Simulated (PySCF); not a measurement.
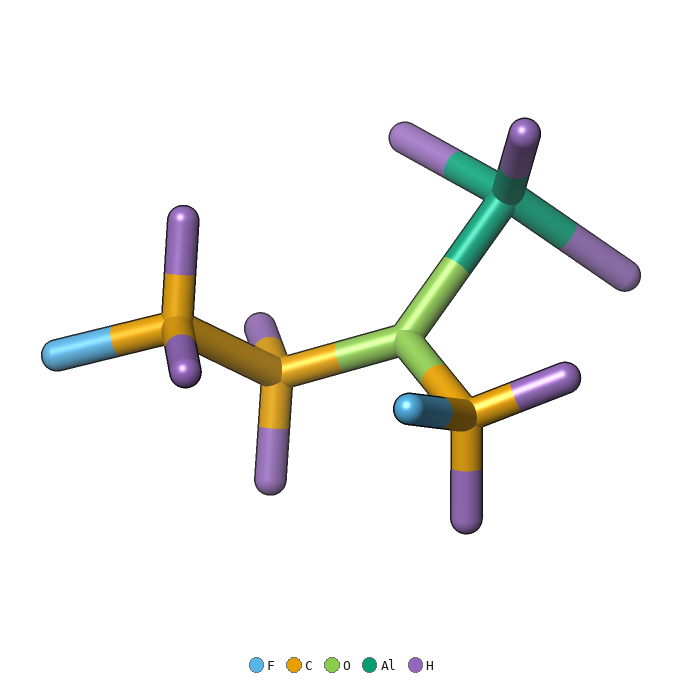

The geometry was computed by an optimisation with GFN2-xTB. No frequency run is at hand to confirm it as a minimum. Properties computed with CAM-B3LYP/def2-SVPD, gas phase (PySCF 2.14.0). Excitations: vertical, linear response.

Computed properties:

The species is C3H9AlF2O (`FCC[O+]([AlH3-])CF`).
- dipole moment: 3.27 D
- HOMO energy (Kohn–Sham orbital): −9.11 eV
- LUMO energy (Kohn–Sham orbital): 0.78 eV
- HOMO–LUMO gap: 9.89 eV
- mean static polarisability: 74.0 bohr³
- lowest vertical singlet excitation: 6.69 eV
- its oscillator strength: 0.008
- brightest of the 8 lowest singlets: 8.19 eV
- its oscillator strength: 0.15

The geometry is semi-empirical. Around Al such bond lengths and angles can be off by a tenth of an ångström or more and by several degrees, and values that hang on the shape move with them.

Timing: the TDDFT CAM-B3LYP/def2-SVPD run behind this (16 atoms in its input) took 70 s (wall time) on one thread of Arm Neoverse V1, with a peak memory of 1 GiB. The host was shared with other jobs.
